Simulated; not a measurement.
```sh
dft run in.yaml --threads 2 --pin off --events-out ev --progress --plain --max-ram 4352MiB
```

```yaml
crystal:
  periodic: [false, false, false]
  atoms:
    - {symbol: C, position_ang: [-0.074372, 1.013652, 0.452080]}
    - {symbol: Si, position_ang: [0.941283, -0.284513, 0.217664]}
    - {symbol: F, position_ang: [1.122378, -1.077276, -1.130668]}
    - {symbol: F, position_ang: [2.237540, -0.599419, 1.054224]}
    - {symbol: H, position_ang: [-0.988185, 1.435910, 0.826416]}
basis:
  gaussian: {orbitals: def2-TZVPP}
magnetization: {spin_polarized: true, initial_magnetization: 1}
hamiltonian: {xc: {name: B3LYP}, dispersion: d4}
```

Work out the structure from the coordinates.

It has 5 atoms: 1 carbon, 1 hydrogen, 2 fluorine and 1 silicon (CHF2Si). It is an open-shell species. Coordination, clear cases only: 1 C bent.

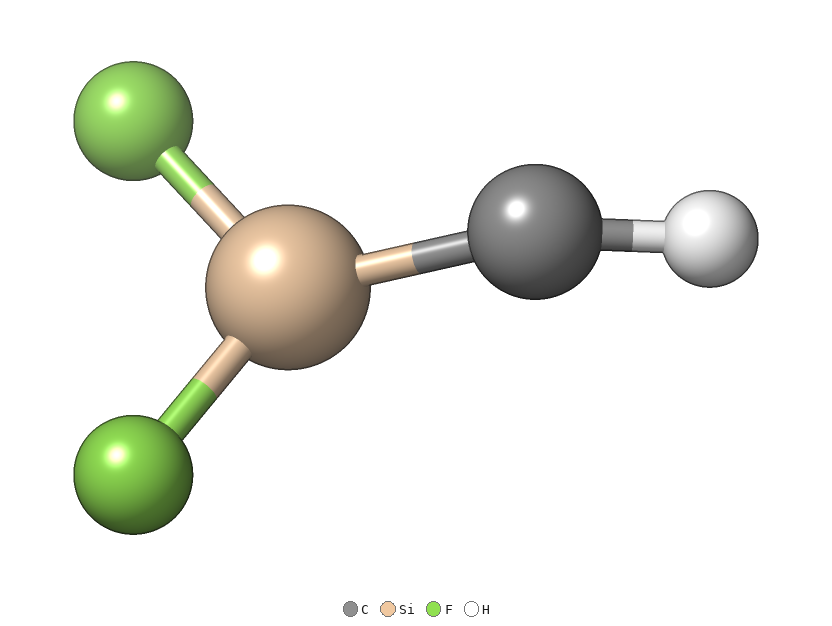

Run time: the B3LYP-D4/def2-TZVPP run behind this (5 atoms in its input) took 4.4 s of wall time on 2 threads of Arm Neoverse V2. The host was shared with other jobs. The program was a development build.
